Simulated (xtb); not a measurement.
Run report: ZnBH₂F, geometry relaxation (part 1 of 2)

The run: geometry relaxation of ZnBH₂F. Method and program: GFN1-xTB (xtb 6.7.1).

The geometry comes from this level: GFN2-xTB.

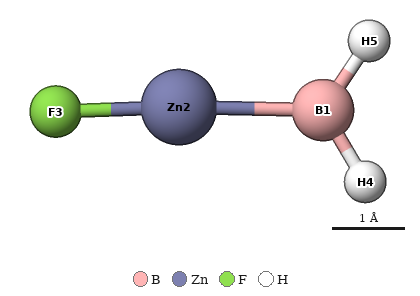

*The starting structure (ball-and-stick view, seen on its broad side; atoms are numbered from 1 in the order of the input). Sticks mark near contacts.*

Bond lengths as drawn: B–H 1.16 Å, B–Zn 2.02 Å and F–Zn 1.73 Å.

**Input file (mol.coord)**
```
$coord
     -1.185557478806      0.898980512007     -0.843800509168  b
      1.509702200964     -1.027878730968      1.043166615316  zn
      3.708493033272     -2.835156104776      2.643537875739  f
     -2.774288026302     -0.132545390381     -1.964786046296  h
     -1.258349729127      3.096618611379     -0.878117935591  h
$end
```

**File xtb.inp**
```
$chrg 0
$spin 0
$end
```

Machine: 1 thread of Intel Xeon @ 2.70GHz, 189 GiB of memory available, shared host.

Launched with:
```bash
xtb --input xtb.inp --opt vtight --gfn 1 --parallel 1 -- mol.coord | tee xtb.out
```

**What the program printed**
```
* xtb version 6.7.1
   ID    Z sym.   atoms
    1    5 b      1
    2   30 zn     2
    3    9 f      3
    4    1 h      4, 5

           -------------------------------------------------
          |                Calculation Setup                |
           -------------------------------------------------

          program call               : xtb --input xtb.inp --opt vtight --gfn 1 --parallel 1 -- mol.coord
          coordinate file            : mol.coord
          omp threads                :                     1

           -------------------------------------------------
          |                 G F N 1 - x T B                 |
           -------------------------------------------------

      * Hamiltonian:
        H0-scaling (s, p, d)           1.850000    2.250000    2.000000
        zeta-weighting                 0.000000
      * Dispersion:
        s8                             2.400000
        a1                             0.630000
        a2                             5.000000
        s9                             0.000000
      * Repulsion:
        kExp                           1.500000
        rExp                           1.000000
      * Coulomb:
        alpha                          2.000000
        third order                    atomic
        anisotropic                    false
      * Halogen bond correction:
        rad-scale                      1.300000
        damping                        0.440000

          ...................................................
          :                      SETUP                      :
          :.................................................:
          :  # basis functions                  16          :
          :  # atomic orbitals                  16          :
          :  # shells                           10          :
          :  # electrons                        14          :
          :  # halogen bonds                     0          :
          :  max. iterations                   250          :
          :  Hamiltonian                  GFN1-xTB          :
          :  restarted?                      false          :
          :  GBSA solvation                  false          :
          :  PC potential                    false          :
          :  electronic temp.          300.0000000     K    :
          :  accuracy                    1.0000000          :
          :  -> integral cutoff          0.2500000E+02      :
          :  -> integral neglect         0.1000000E-07      :
          :  -> SCF convergence          0.1000000E-05 Eh   :
          :  -> wf. convergence          0.2000000E-04 e    :
          :  Broyden damping             0.4000000          :
          :  net charge                          0          :
          :  unpaired electrons                  0          :
          ...................................................

 iter      E             dE          RMSdq      gap      omega  full diag
   1     -8.3762070 -0.837621E+01  0.689E+00    3.19       0.0  T
   2     -8.4083649 -0.321580E-01  0.422E+00    2.22       1.0  T
   3     -8.4090530 -0.688074E-03  0.112E+00    1.85       1.0  T
   4     -8.4097194 -0.666379E-03  0.237E-01    2.20       1.0  T
   5     -8.4100102 -0.290787E-03  0.157E-01    2.00       1.0  T
   6     -8.4100918 -0.816716E-04  0.173E-03    2.07      25.9  T
   7     -8.4100918 -0.661902E-08  0.580E-04    2.07      77.1  T
   8     -8.4100918  0.575053E-07  0.419E-03    2.07      10.7  T
   9     -8.4100918 -0.579262E-07  0.625E-05    2.07     715.8  T
  10     -8.4100918 -0.112212E-10  0.305E-05    2.07    1464.5  T

   *** convergence criteria satisfied after 10 iterations ***

         #    Occupation            Energy/Eh            Energy/eV
      -------------------------------------------------------------
         1        2.0000           -0.7101714             -19.3247
         2        2.0000           -0.5856669             -15.9368
         3        2.0000           -0.4932959             -13.4233
         4        2.0000           -0.4715181             -12.8307
         5        2.0000           -0.4296692             -11.6919
         6        2.0000           -0.4288728             -11.6702
         7        2.0000           -0.4113571             -11.1936 (HOMO)
         8                         -0.3354610              -9.1284 (LUMO)
         9                         -0.2071741              -5.6375
        10                         -0.1606011              -4.3702
        11                         -0.1176120              -3.2004
        12                         -0.1067385              -2.9045
       ...                                ...                  ...
        16                          0.4241117              11.5407
      -------------------------------------------------------------
                  HL-Gap            0.0758961 Eh            2.0652 eV
             Fermi-level           -0.3734091 Eh          -10.1610 eV

 SCC (total)                   0 d,  0 h,  0 min,  0.004 sec
 SCC setup                      ...        0 min,  0.000 sec (  2.501%)
 Dispersion                     ...        0 min,  0.000 sec (  1.020%)
 classical contributions        ...        0 min,  0.000 sec (  0.418%)
 integral evaluation            ...        0 min,  0.001 sec ( 22.653%)
 iterations                     ...        0 min,  0.001 sec ( 34.713%)
 molecular gradient             ...        0 min,  0.001 sec ( 34.025%)
 printout                       ...        0 min,  0.000 sec (  4.252%)

         :::::::::::::::::::::::::::::::::::::::::::::::::::::
         ::                     SUMMARY                     ::
         :::::::::::::::::::::::::::::::::::::::::::::::::::::
         :: total energy              -8.370770869609 Eh    ::
         :: gradient norm              0.021704673939 Eh/a0 ::
         :: HOMO-LUMO gap              2.065238408735 eV    ::
         ::.................................................::
         :: SCC energy                -8.410091840787 Eh    ::
         :: -> electrostatic           0.059595290341 Eh    ::
         :: repulsion energy           0.040141219396 Eh    ::
         :: dispersion energy         -0.000820248219 Eh    ::
         :: halogen bond corr.         0.000000000000 Eh    ::
         :: add. restraining           0.000000000000 Eh    ::
         :: total charge               0.000000000000 e     ::
         :::::::::::::::::::::::::::::::::::::::::::::::::::::

      -----------------------------------------------------------
     |                   =====================                   |
     |                        A N C O P T                        |
     |                   =====================                   |
     |               Approximate Normal Coordinate               |
     |                Rational Function Optimizer                |
      -----------------------------------------------------------
      -----------------------------------------------------------
     |                   =====================                   |
     |                        A N C O P T                        |
     |                   =====================                   |
     |               Approximate Normal Coordinate               |
     |                Rational Function Optimizer                |
      -----------------------------------------------------------

          ...................................................
          :                      SETUP                      :
          :.................................................:
          :   optimization level         verytight          :
          :   max. optcycles                   200          :
          :   ANC micro-cycles                  20          :
          :   degrees of freedom                 9          :
          :.................................................:
          :   RF solver                   davidson          :
          :   write xtbopt.log                true          :
          :   linear?                        false          :
          :   energy convergence         0.1000000E-06 Eh   :
          :   grad. convergence          0.2000000E-03 Eh/α :
          :   maxmium RF displ.          1.0000000          :
          :   Hlow (freq-cutoff)         0.1000000E-01      :
          :   Hmax (freq-cutoff)         5.0000000          :
          :   S6 in model hess.         20.0000000          :
          ...................................................

generating ANC from exact Hessian ...
Using Lindh-Hessian (1995)
 Shifting diagonal of input Hessian by    1.0558358439489750E-002
 Lowest  eigenvalues of input Hessian
    0.010000    0.010021    0.000000    0.000000    0.000000    0.000000
    0.000000    0.000000    0.023384    0.056306    0.066068    0.184744
    0.648516    0.850987    1.163743
 Highest eigenvalues
    0.056306    0.066068    0.184744    0.648516    0.850987    1.163743

........................................................................
.............................. CYCLE    1 ..............................
........................................................................

 iter      E             dE          RMSdq      gap      omega  full diag
   1     -8.4100918 -0.841009E+01  0.756E-07    2.07       0.0  T
   2     -8.4100918 -0.532907E-14  0.129E-07    2.07  100000.0  T
   3     -8.4100918 -0.177636E-14  0.576E-08    2.07  100000.0  T
     SCC iter.                  ...        0 min,  0.001 sec
     gradient                   ...        0 min,  0.001 sec
 * total energy  :    -8.3707709 Eh     change       -0.3481659E-11 Eh
   gradient norm :     0.0217046 Eh/α   predicted     0.0000000E+00 (-100.00%)
   displ. norm   :     0.0720033 α      lambda       -0.1175757E-02
   maximum displ.:     0.0515424 α      in ANC's #6, #5, #7, ...

........................................................................
.............................. CYCLE    2 ..............................
........................................................................

 iter      E             dE          RMSdq      gap      omega  full diag
   1     -8.4061864 -0.840619E+01  0.724E-02    2.08       0.0  T
   2     -8.4061942 -0.780409E-05  0.434E-02    2.11       1.0  T
   3     -8.4061945 -0.243361E-06  0.166E-02    2.10       2.7  T
   4     -8.4061946 -0.112533E-06  0.290E-03    2.10      15.4  T
   5     -8.4061946 -0.870869E-08  0.723E-05    2.10     618.5  T
   6     -8.4061946 -0.110685E-10  0.450E-07    2.10   99368.4  T
     SCC iter.                  ...        0 min,  0.001 sec
     gradient                   ...        0 min,  0.001 sec
 * total energy  :    -8.3715395 Eh     change       -0.7685925E-03 Eh
   gradient norm :     0.0068472 Eh/α   predicted    -0.5909282E-03 ( -23.12%)
   displ. norm   :     0.0374058 α      lambda       -0.1785954E-03
   maximum displ.:     0.0252085 α      in ANC's #5, #6, #7, ...

........................................................................
.............................. CYCLE    3 ..............................
........................................................................

 iter      E             dE          RMSdq      gap      omega  full diag
   1     -8.4043446 -0.840434E+01  0.359E-02    2.11       0.0  T
   2     -8.4043474 -0.283542E-05  0.210E-02    2.13       2.1  T
   3     -8.4043475 -0.107425E-06  0.954E-03    2.13       4.7  T
   4     -8.4043475 -0.178461E-07  0.152E-03    2.13      29.4  T
   5     -8.4043475 -0.235200E-08  0.148E-05    2.13    3027.2  T
   6     -8.4043475 -0.824230E-12  0.447E-07    2.13  100000.0  T
     SCC iter.                  ...        0 min,  0.001 sec
     gradient                   ...        0 min,  0.001 sec
 * total energy  :    -8.3716336 Eh     change       -0.9416359E-04 Eh
   gradient norm :     0.0004896 Eh/α   predicted    -0.8942155E-04 (  -5.04%)
   displ. norm   :     0.0075629 α      lambda       -0.1232862E-05
   maximum displ.:     0.0050659 α      in ANC's #3, #1, #4, ...

........................................................................
.............................. CYCLE    4 ..............................
........................................................................

 iter      E             dE          RMSdq      gap      omega  full diag
   1     -8.4041518 -0.840415E+01  0.333E-03    2.13       0.0  T
   2     -8.4041518 -0.135989E-07  0.200E-03    2.13      22.4  T
   3     -8.4041518 -0.367328E-09  0.685E-04    2.13      65.3  T
   4     -8.4041518 -0.280998E-09  0.128E-04    2.13     348.2  T
   5     -8.4041518 -0.176943E-10  0.465E-06    2.13    9612.6  T
     SCC iter.                  ...        0 min,  0.001 sec
     gradient                   ...        0 min,  0.001 sec
 * total energy  :    -8.3716346 Eh     change       -0.9513233E-06 Eh
   gradient norm :     0.0002612 Eh/α   predicted    -0.6151025E-06 ( -35.34%)
   displ. norm   :     0.0085117 α      lambda       -0.5312608E-06
   maximum displ.:     0.0062124 α      in ANC's #3, #1, #4, ...

........................................................................
.............................. CYCLE    5 ..............................
........................................................................

 iter      E             dE          RMSdq      gap      omega  full diag
   1     -8.4041621 -0.840416E+01  0.538E-04    2.13       0.0  T
   2     -8.4041621 -0.643389E-09  0.182E-04    2.13     245.9  T
   3     -8.4041621 -0.477964E-10  0.769E-05    2.13     581.5  T
     SCC iter.                  ...        0 min,  0.000 sec
     gradient                   ...        0 min,  0.001 sec
 * total energy  :    -8.3716353 Eh     change       -0.7380332E-06 Eh
   gradient norm :     0.0002246 Eh/α   predicted    -0.2668727E-06 ( -63.84%)
   displ. norm   :     0.0440863 α      lambda       -0.2401496E-05
   maximum displ.:     0.0322594 α      in ANC's #3, #1, #4, ...

........................................................................
.............................. CYCLE    6 ..............................
........................................................................
```

The xtb run behind this (5 atoms in its input) took 0.09 s (wall time) on one thread of Intel Xeon at 2.7 GHz. The machine was shared with other jobs.
